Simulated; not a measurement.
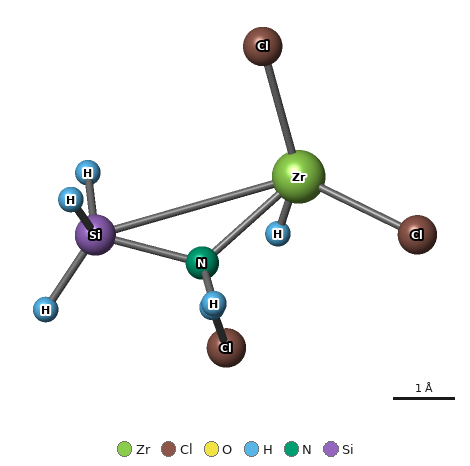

**Figure 1.** The structure as given in the input (ball-and-stick view, seen at a tilt). Sticks mark near contacts.

# ZrSiNH$_{6}$Cl$_{3}$O: molecular dynamics (part 1 of 4)

- system: ZrSiNH$_{6}$Cl$_{3}$O
- method: RKS PBE/def2-SVP

It belongs to a series of runs on one base structure; here: dynamics from the highest image of the converged band.

## Input file
```yaml
crystal:
  periodic: [false, false, false]
  atoms:
    - { symbol: Zr, position_ang: [0.641931, 0.318549, -0.841106] }
    - { symbol: Cl, position_ang: [-0.268914, 0.273272, 2.772449] }
    - { symbol: Cl, position_ang: [2.389564, -1.270078, -0.879032] }
    - { symbol: Cl, position_ang: [0.241948, 1.441104, -2.883737] }
    - { symbol: O, position_ang: [-0.956521, -0.317369, -0.0588] }
    - { symbol: H, position_ang: [-1.035029, -0.327724, 0.954422] }
    - { symbol: "N", position_ang: [1.139622, 1.71434, 0.713905] }
    - { symbol: H, position_ang: [2.143597, 1.726003, 0.964303] }
    - { symbol: Si, position_ang: [0.419729, 3.376178, 0.803998] }
    - { symbol: H, position_ang: [-0.996054, 3.237252, 0.337868] }
    - { symbol: H, position_ang: [0.484467, 3.859697, 2.221398] }
    - { symbol: H, position_ang: [1.186019, 4.298891, -0.097953] }
    - { symbol: H, position_ang: [0.566241, 1.076885, 1.72488] }
basis:
  gaussian: { orbitals: def2-SVP }
hamiltonian:
  xc: pbe
md:
  timestep: 0.5
  n_steps: 200
  ensemble: nve
  temperature: 300.0
  initial_velocities: maxwell_boltzmann
  seed: 7588
```

Machine: 4 threads of Arm Neoverse V2, 24 GiB of memory available, shared host.

Run as:
```bash
dft run input.yaml --threads 4 --pin off --max-ram 5120MiB --backend cpu --events-out ev --progress --plain --runs-dir out
```

## Output
```
Engine: dft, aarch64-unknown-linux-gnu
Functional definition: PBE
  parameter kappa = 0.804
  parameter beta = 0.06672455060314922
  exchange = pbe_x(kappa = kappa, mu = beta*pi^2/3)
  correlation = pbe_c(beta = beta)
1722 factors; their error is unknown
mean field evaluation 1: about -50315.2583 eV, gradient 8.3e1 eV
mean field evaluation 2: about -50104.0405 eV, gradient 2.9e2 eV
mean field evaluation 4: about -50323.6602 eV, gradient 4.8e1 eV
mean field evaluation 8: about -50328.7744 eV, gradient 6.5e-1 eV
mean field evaluation 16: about -50328.6861 eV, gradient 1.6e-3 eV
mean field -50328.68608249 eV, -1849.5450995229 hartree, gradient 3.8e-5 eV, S^2 0.000000; 0 other end points of the search recorded, 0 dependent functions left out
the calculation of the forces begins
reference -50328.68616533 eV, -1849.5451025672 hartree; 49, 49 occupied and 112, 112 virtual orbitals, 1722 factors
md step     0: t =     0.00 fs  T =   300.0 K  F+E_penalty+E_count = -50328.68608249 eV  E_kin = 0.426558 eV  conserved = -50328.25952450 eV  (32 SCF iters)
these checks for a lower state are left out or cut short: starts, cluster_reference, orbital_swaps, neighbouring_geometries, increment
1722 factors; their error is unknown
mean field -50328.68296391 eV, -1849.5449849172 hartree, gradient 2.5e-5 eV, S^2 0.000000; 0 other end points of the search recorded, 0 dependent functions left out
the calculation of the forces begins
reference -50328.68304673 eV, -1849.5449879608 hartree; 49, 49 occupied and 112, 112 virtual orbitals, 1722 factors
md step     1: t =     0.50 fs  T =   297.8 K  F+E_penalty+E_count = -50328.68296391 eV  E_kin = 0.423478 eV  conserved = -50328.25948602 eV  (33 SCF iters)
[... from here on the SCF iterations and repeated set-up lines of each step are left out, up to the last step ...]
md step     2: t =     1.00 fs  T =   291.7 K  F+E_penalty+E_count = -50328.67411182 eV  E_kin = 0.414707 eV  conserved = -50328.25940508 eV  (33 SCF iters)
md step     3: t =     1.50 fs  T =   282.3 K  F+E_penalty+E_count = -50328.66075885 eV  E_kin = 0.401458 eV  conserved = -50328.25930090 eV  (33 SCF iters)
md step     4: t =     2.00 fs  T =   271.0 K  F+E_penalty+E_count = -50328.64452051 eV  E_kin = 0.385328 eV  conserved = -50328.25919230 eV  (32 SCF iters)
md step     5: t =     2.50 fs  T =   258.8 K  F+E_penalty+E_count = -50328.62709431 eV  E_kin = 0.367998 eV  conserved = -50328.25909644 eV  (32 SCF iters)
md step     6: t =     3.00 fs  T =   246.8 K  F+E_penalty+E_count = -50328.60999942 eV  E_kin = 0.350977 eV  conserved = -50328.25902249 eV  (32 SCF iters)
md step     7: t =     3.50 fs  T =   235.9 K  F+E_penalty+E_count = -50328.59440845 eV  E_kin = 0.335433 eV  conserved = -50328.25897570 eV  (32 SCF iters)
md step     8: t =     4.00 fs  T =   226.5 K  F+E_penalty+E_count = -50328.58106631 eV  E_kin = 0.322111 eV  conserved = -50328.25895531 eV  (32 SCF iters)
md step     9: t =     4.50 fs  T =   219.0 K  F+E_penalty+E_count = -50328.57029837 eV  E_kin = 0.311341 eV  conserved = -50328.25895690 eV  (32 SCF iters)
md step    10: t =     5.00 fs  T =   213.2 K  F+E_penalty+E_count = -50328.56207937 eV  E_kin = 0.303105 eV  conserved = -50328.25897432 eV  (31 SCF iters)
md step    11: t =     5.50 fs  T =   209.0 K  F+E_penalty+E_count = -50328.55612960 eV  E_kin = 0.297127 eV  conserved = -50328.25900234 eV  (32 SCF iters)
md step    12: t =     6.00 fs  T =   206.0 K  F+E_penalty+E_count = -50328.55200090 eV  E_kin = 0.292963 eV  conserved = -50328.25903786 eV  (32 SCF iters)
md step    13: t =     6.50 fs  T =   204.0 K  F+E_penalty+E_count = -50328.54912759 eV  E_kin = 0.290047 eV  conserved = -50328.25908057 eV  (32 SCF iters)
md step    14: t =     7.00 fs  T =   202.3 K  F+E_penalty+E_count = -50328.54684026 eV  E_kin = 0.287709 eV  conserved = -50328.25913096 eV  (32 SCF iters)
md step    15: t =     7.50 fs  T =   200.6 K  F+E_penalty+E_count = -50328.54437185 eV  E_kin = 0.285187 eV  conserved = -50328.25918489 eV  (32 SCF iters)
md step    16: t =     8.00 fs  T =   198.1 K  F+E_penalty+E_count = -50328.54091494 eV  E_kin = 0.281681 eV  conserved = -50328.25923402 eV  (33 SCF iters)
md step    17: t =     8.50 fs  T =   194.5 K  F+E_penalty+E_count = -50328.53576000 eV  E_kin = 0.276497 eV  conserved = -50328.25926286 eV  (33 SCF iters)
md step    18: t =     9.00 fs  T =   189.4 K  F+E_penalty+E_count = -50328.52852386 eV  E_kin = 0.269267 eV  conserved = -50328.25925670 eV  (33 SCF iters)
md step    19: t =     9.50 fs  T =   183.0 K  F+E_penalty+E_count = -50328.51938667 eV  E_kin = 0.260182 eV  conserved = -50328.25920497 eV  (33 SCF iters)
md step    20: t =    10.00 fs  T =   175.9 K  F+E_penalty+E_count = -50328.50923942 eV  E_kin = 0.250130 eV  conserved = -50328.25910916 eV  (34 SCF iters)
md step    21: t =    10.50 fs  T =   169.2 K  F+E_penalty+E_count = -50328.49963453 eV  E_kin = 0.240646 eV  conserved = -50328.25898844 eV  (33 SCF iters)
md step    22: t =    11.00 fs  T =   164.3 K  F+E_penalty+E_count = -50328.49249019 eV  E_kin = 0.233617 eV  conserved = -50328.25887359 eV  (33 SCF iters)
md step    23: t =    11.50 fs  T =   162.3 K  F+E_penalty+E_count = -50328.48961223 eV  E_kin = 0.230814 eV  conserved = -50328.25879847 eV  (33 SCF iters)
md step    24: t =    12.00 fs  T =   164.1 K  F+E_penalty+E_count = -50328.49217344 eV  E_kin = 0.233385 eV  conserved = -50328.25878799 eV  (32 SCF iters)
md step    25: t =    12.50 fs  T =   169.8 K  F+E_penalty+E_count = -50328.50033174 eV  E_kin = 0.241483 eV  conserved = -50328.25884876 eV  (32 SCF iters)
md step    26: t =    13.00 fs  T =   178.8 K  F+E_penalty+E_count = -50328.51312623 eV  E_kin = 0.254160 eV  conserved = -50328.25896636 eV  (31 SCF iters)
md step    27: t =    13.50 fs  T =   189.6 K  F+E_penalty+E_count = -50328.52869046 eV  E_kin = 0.269578 eV  conserved = -50328.25911256 eV  (32 SCF iters)
md step    28: t =    14.00 fs  T =   200.8 K  F+E_penalty+E_count = -50328.54469806 eV  E_kin = 0.285446 eV  conserved = -50328.25925240 eV  (32 SCF iters)
md step    29: t =    14.50 fs  T =   210.7 K  F+E_penalty+E_count = -50328.55890032 eV  E_kin = 0.299544 eV  conserved = -50328.25935672 eV  (32 SCF iters)
md step    30: t =    15.00 fs  T =   218.2 K  F+E_penalty+E_count = -50328.56958952 eV  E_kin = 0.310182 eV  conserved = -50328.25940746 eV  (32 SCF iters)
md step    31: t =    15.50 fs  T =   222.6 K  F+E_penalty+E_count = -50328.57588451 eV  E_kin = 0.316483 eV  conserved = -50328.25940200 eV  (32 SCF iters)
md step    32: t =    16.00 fs  T =   224.0 K  F+E_penalty+E_count = -50328.57778853 eV  E_kin = 0.318438 eV  conserved = -50328.25935034 eV  (32 SCF iters)
md step    33: t =    16.50 fs  T =   222.8 K  F+E_penalty+E_count = -50328.57604423 eV  E_kin = 0.316774 eV  conserved = -50328.25927005 eV  (32 SCF iters)
md step    34: t =    17.00 fs  T =   219.9 K  F+E_penalty+E_count = -50328.57185542 eV  E_kin = 0.312673 eV  conserved = -50328.25918210 eV  (32 SCF iters)
md step    35: t =    17.50 fs  T =   216.2 K  F+E_penalty+E_count = -50328.56656494 eV  E_kin = 0.307461 eV  conserved = -50328.25910438 eV  (32 SCF iters)
md step    36: t =    18.00 fs  T =   212.6 K  F+E_penalty+E_count = -50328.56138344 eV  E_kin = 0.302336 eV  conserved = -50328.25904704 eV  (32 SCF iters)
md step    37: t =    18.50 fs  T =   209.7 K  F+E_penalty+E_count = -50328.55722913 eV  E_kin = 0.298218 eV  conserved = -50328.25901097 eV  (32 SCF iters)
md step    38: t =    19.00 fs  T =   208.0 K  F+E_penalty+E_count = -50328.55469008 eV  E_kin = 0.295697 eV  conserved = -50328.25899308 eV  (32 SCF iters)
md step    39: t =    19.50 fs  T =   207.5 K  F+E_penalty+E_count = -50328.55406338 eV  E_kin = 0.295074 eV  conserved = -50328.25898961 eV  (32 SCF iters)
md step    40: t =    20.00 fs  T =   208.5 K  F+E_penalty+E_count = -50328.55541441 eV  E_kin = 0.296416 eV  conserved = -50328.25899830 eV  (33 SCF iters)
md step    41: t =    20.50 fs  T =   210.7 K  F+E_penalty+E_count = -50328.55861084 eV  E_kin = 0.299591 eV  conserved = -50328.25902002 eV  (31 SCF iters)
md step    42: t =    21.00 fs  T =   214.0 K  F+E_penalty+E_count = -50328.56331363 eV  E_kin = 0.304256 eV  conserved = -50328.25905714 eV  (31 SCF iters)
md step    43: t =    21.50 fs  T =   217.9 K  F+E_penalty+E_count = -50328.56894449 eV  E_kin = 0.309834 eV  conserved = -50328.25911072 eV  (31 SCF iters)
md step    44: t =    22.00 fs  T =   221.9 K  F+E_penalty+E_count = -50328.57466858 eV  E_kin = 0.315489 eV  conserved = -50328.25917945 eV  (31 SCF iters)
md step    45: t =    22.50 fs  T =   225.2 K  F+E_penalty+E_count = -50328.57942708 eV  E_kin = 0.320171 eV  conserved = -50328.25925641 eV  (32 SCF iters)
md step    46: t =    23.00 fs  T =   227.0 K  F+E_penalty+E_count = -50328.58205173 eV  E_kin = 0.322723 eV  conserved = -50328.25932851 eV  (32 SCF iters)
md step    47: t =    23.50 fs  T =   226.5 K  F+E_penalty+E_count = -50328.58146651 eV  E_kin = 0.322088 eV  conserved = -50328.25937871 eV  (32 SCF iters)
md step    48: t =    24.00 fs  T =   223.3 K  F+E_penalty+E_count = -50328.57695183 eV  E_kin = 0.317562 eV  conserved = -50328.25938951 eV  (32 SCF iters)
md step    49: t =    24.50 fs  T =   217.4 K  F+E_penalty+E_count = -50328.56841548 eV  E_kin = 0.309067 eV  conserved = -50328.25934879 eV  (32 SCF iters)
md step    50: t =    25.00 fs  T =   209.1 K  F+E_penalty+E_count = -50328.55658197 eV  E_kin = 0.297328 eV  conserved = -50328.25925415 eV  (31 SCF iters)
md step    51: t =    25.50 fs  T =   199.7 K  F+E_penalty+E_count = -50328.54301174 eV  E_kin = 0.283893 eV  conserved = -50328.25911908 eV  (31 SCF iters)
md step    52: t =    26.00 fs  T =   190.5 K  F+E_penalty+E_count = -50328.52987665 eV  E_kin = 0.270905 eV  conserved = -50328.25897171 eV  (32 SCF iters)
md step    53: t =    26.50 fs  T =   183.3 K  F+E_penalty+E_count = -50328.51950556 eV  E_kin = 0.260655 eV  conserved = -50328.25885098 eV  (33 SCF iters)
md step    54: t =    27.00 fs  T =   179.3 K  F+E_penalty+E_count = -50328.51379633 eV  E_kin = 0.255006 eV  conserved = -50328.25879063 eV  (31 SCF iters)
md step    55: t =    27.50 fs  T =   179.3 K  F+E_penalty+E_count = -50328.51369442 eV  E_kin = 0.254886 eV  conserved = -50328.25880832 eV  (32 SCF iters)
md step    56: t =    28.00 fs  T =   182.9 K  F+E_penalty+E_count = -50328.51892352 eV  E_kin = 0.260025 eV  conserved = -50328.25889810 eV  (32 SCF iters)
md step    57: t =    28.50 fs  T =   189.2 K  F+E_penalty+E_count = -50328.52807623 eV  E_kin = 0.269043 eV  conserved = -50328.25903299 eV  (32 SCF iters)
md step    58: t =    29.00 fs  T =   196.8 K  F+E_penalty+E_count = -50328.53902630 eV  E_kin = 0.279851 eV  conserved = -50328.25917577 eV  (32 SCF iters)
md step    59: t =    29.50 fs  T =   204.1 K  F+E_penalty+E_count = -50328.54950162 eV  E_kin = 0.290209 eV  conserved = -50328.25929245 eV  (32 SCF iters)
md step    60: t =    30.00 fs  T =   209.8 K  F+E_penalty+E_count = -50328.55761695 eV  E_kin = 0.298256 eV  conserved = -50328.25936143 eV  (32 SCF iters)
md step    61: t =    30.50 fs  T =   213.0 K  F+E_penalty+E_count = -50328.56221757 eV  E_kin = 0.302841 eV  conserved = -50328.25937699 eV  (32 SCF iters)
md step    62: t =    31.00 fs  T =   213.5 K  F+E_penalty+E_count = -50328.56297919 eV  E_kin = 0.303632 eV  conserved = -50328.25934739 eV  (32 SCF iters)
md step    63: t =    31.50 fs  T =   211.7 K  F+E_penalty+E_count = -50328.56029731 eV  E_kin = 0.301010 eV  conserved = -50328.25928729 eV  (33 SCF iters)
md step    64: t =    32.00 fs  T =   208.1 K  F+E_penalty+E_count = -50328.55505758 eV  E_kin = 0.295844 eV  conserved = -50328.25921402 eV  (33 SCF iters)
md step    65: t =    32.50 fs  T =   203.4 K  F+E_penalty+E_count = -50328.54837222 eV  E_kin = 0.289231 eV  conserved = -50328.25914136 eV  (33 SCF iters)
md step    66: t =    33.00 fs  T =   198.5 K  F+E_penalty+E_count = -50328.54136121 eV  E_kin = 0.282282 eV  conserved = -50328.25907925 eV  (33 SCF iters)
md step    67: t =    33.50 fs  T =   194.1 K  F+E_penalty+E_count = -50328.53500582 eV  E_kin = 0.275976 eV  conserved = -50328.25902981 eV  (34 SCF iters)
md step    68: t =    34.00 fs  T =   190.7 K  F+E_penalty+E_count = -50328.53009172 eV  E_kin = 0.271098 eV  conserved = -50328.25899357 eV  (34 SCF iters)
md step    69: t =    34.50 fs  T =   188.6 K  F+E_penalty+E_count = -50328.52720049 eV  E_kin = 0.268231 eV  conserved = -50328.25896922 eV  (31 SCF iters)
md step    70: t =    35.00 fs  T =   188.3 K  F+E_penalty+E_count = -50328.52672077 eV  E_kin = 0.267763 eV  conserved = -50328.25895777 eV  (33 SCF iters)
md step    71: t =    35.50 fs  T =   189.8 K  F+E_penalty+E_count = -50328.52883098 eV  E_kin = 0.269868 eV  conserved = -50328.25896286 eV  (32 SCF iters)
md step    72: t =    36.00 fs  T =   193.0 K  F+E_penalty+E_count = -50328.53343778 eV  E_kin = 0.274447 eV  conserved = -50328.25899037 eV  (32 SCF iters)
md step    73: t =    36.50 fs  T =   197.7 K  F+E_penalty+E_count = -50328.54008490 eV  E_kin = 0.281039 eV  conserved = -50328.25904601 eV  (32 SCF iters)
md step    74: t =    37.00 fs  T =   203.1 K  F+E_penalty+E_count = -50328.54788068 eV  E_kin = 0.288752 eV  conserved = -50328.25912900 eV  (33 SCF iters)
md step    75: t =    37.50 fs  T =   208.4 K  F+E_penalty+E_count = -50328.55551643 eV  E_kin = 0.296286 eV  conserved = -50328.25923068 eV  (31 SCF iters)
md step    76: t =    38.00 fs  T =   212.5 K  F+E_penalty+E_count = -50328.56141301 eV  E_kin = 0.302080 eV  conserved = -50328.25933294 eV  (32 SCF iters)
md step    77: t =    38.50 fs  T =   214.2 K  F+E_penalty+E_count = -50328.56399755 eV  E_kin = 0.304584 eV  conserved = -50328.25941352 eV  (32 SCF iters)
md step    78: t =    39.00 fs  T =   212.8 K  F+E_penalty+E_count = -50328.56204853 eV  E_kin = 0.302597 eV  conserved = -50328.25945194 eV  (32 SCF iters)
md step    79: t =    39.50 fs  T =   207.9 K  F+E_penalty+E_count = -50328.55502179 eV  E_kin = 0.295587 eV  conserved = -50328.25943504 eV  (31 SCF iters)
md step    80: t =    40.00 fs  T =   199.7 K  F+E_penalty+E_count = -50328.54326283 eV  E_kin = 0.283905 eV  conserved = -50328.25935826 eV  (32 SCF iters)
md step    81: t =    40.50 fs  T =   189.1 K  F+E_penalty+E_count = -50328.52804473 eV  E_kin = 0.268812 eV  conserved = -50328.25923292 eV  (32 SCF iters)
md step    82: t =    41.00 fs  T =   177.4 K  F+E_penalty+E_count = -50328.51138108 eV  E_kin = 0.252296 eV  conserved = -50328.25908470 eV  (32 SCF iters)
md step    83: t =    41.50 fs  T =   166.5 K  F+E_penalty+E_count = -50328.49563057 eV  E_kin = 0.236684 eV  conserved = -50328.25894632 eV  (32 SCF iters)
md step    84: t =    42.00 fs  T =   157.6 K  F+E_penalty+E_count = -50328.48297606 eV  E_kin = 0.224124 eV  conserved = -50328.25885183 eV  (32 SCF iters)
md step    85: t =    42.50 fs  T =   152.0 K  F+E_penalty+E_count = -50328.47490298 eV  E_kin = 0.216079 eV  conserved = -50328.25882424 eV  (32 SCF iters)
md step    86: t =    43.00 fs  T =   149.8 K  F+E_penalty+E_count = -50328.47184513 eV  E_kin = 0.212977 eV  conserved = -50328.25886824 eV  (33 SCF iters)
md step    87: t =    43.50 fs  T =   150.6 K  F+E_penalty+E_count = -50328.47311657 eV  E_kin = 0.214149 eV  conserved = -50328.25896724 eV  (33 SCF iters)
md step    88: t =    44.00 fs  T =   153.4 K  F+E_penalty+E_count = -50328.47716115 eV  E_kin = 0.218070 eV  conserved = -50328.25909156 eV  (33 SCF iters)
md step    89: t =    44.50 fs  T =   156.7 K  F+E_penalty+E_count = -50328.48201853 eV  E_kin = 0.222812 eV  conserved = -50328.25920691 eV  (33 SCF iters)
md step    90: t =    45.00 fs  T =   159.3 K  F+E_penalty+E_count = -50328.48584466 eV  E_kin = 0.226556 eV  conserved = -50328.25928820 eV  (33 SCF iters)
md step    91: t =    45.50 fs  T =   160.3 K  F+E_penalty+E_count = -50328.48730492 eV  E_kin = 0.227981 eV  conserved = -50328.25932402 eV  (33 SCF iters)
md step    92: t =    46.00 fs  T =   159.3 K  F+E_penalty+E_count = -50328.48575128 eV  E_kin = 0.226432 eV  conserved = -50328.25931884 eV  (33 SCF iters)
md step    93: t =    46.50 fs  T =   156.1 K  F+E_penalty+E_count = -50328.48118135 eV  E_kin = 0.221897 eV  conserved = -50328.25928407 eV  (33 SCF iters)
md step    94: t =    47.00 fs  T =   151.1 K  F+E_penalty+E_count = -50328.47407583 eV  E_kin = 0.214845 eV  conserved = -50328.25923088 eV  (33 SCF iters)
md step    95: t =    47.50 fs  T =   144.9 K  F+E_penalty+E_count = -50328.46521956 eV  E_kin = 0.206051 eV  conserved = -50328.25916842 eV  (32 SCF iters)
md step    96: t =    48.00 fs  T =   138.2 K  F+E_penalty+E_count = -50328.45556467 eV  E_kin = 0.196463 eV  conserved = -50328.25910143 eV  (32 SCF iters)
md step    97: t =    48.50 fs  T =   131.6 K  F+E_penalty+E_count = -50328.44615041 eV  E_kin = 0.187117 eV  conserved = -50328.25903378 eV  (32 SCF iters)
md step    98: t =    49.00 fs  T =   125.9 K  F+E_penalty+E_count = -50328.43803929 eV  E_kin = 0.179069 eV  conserved = -50328.25897070 eV  (32 SCF iters)
md step    99: t =    49.50 fs  T =   121.9 K  F+E_penalty+E_count = -50328.43223231 eV  E_kin = 0.173313 eV  conserved = -50328.25891977 eV  (32 SCF iters)
md step   100: t =    50.00 fs  T =   120.0 K  F+E_penalty+E_count = -50328.42954624 eV  E_kin = 0.170657 eV  conserved = -50328.25888877 eV  (32 SCF iters)
md step   101: t =    50.50 fs  T =   120.7 K  F+E_penalty+E_count = -50328.43047314 eV  E_kin = 0.171587 eV  conserved = -50328.25888646 eV  (33 SCF iters)
md step   102: t =    51.00 fs  T =   123.9 K  F+E_penalty+E_count = -50328.43504781 eV  E_kin = 0.176130 eV  conserved = -50328.25891775 eV  (32 SCF iters)
md step   103: t =    51.50 fs  T =   129.3 K  F+E_penalty+E_count = -50328.44277084 eV  E_kin = 0.183788 eV  conserved = -50328.25898242 eV  (32 SCF iters)
md step   104: t =    52.00 fs  T =   136.1 K  F+E_penalty+E_count = -50328.45261566 eV  E_kin = 0.193542 eV  conserved = -50328.25907379 eV  (32 SCF iters)
md step   105: t =    52.50 fs  T =   143.4 K  F+E_penalty+E_count = -50328.46313813 eV  E_kin = 0.203959 eV  conserved = -50328.25917909 eV  (32 SCF iters)
md step   106: t =    53.00 fs  T =   150.1 K  F+E_penalty+E_count = -50328.47268570 eV  E_kin = 0.213405 eV  conserved = -50328.25928101 eV  (32 SCF iters)
```

Time and hardware: the PBE/def2-SVP dynamics run behind this (13 atoms in its input) took 10 min of wall time on 4 threads of Arm Neoverse V2. The machine was shared, and the program was a development build.
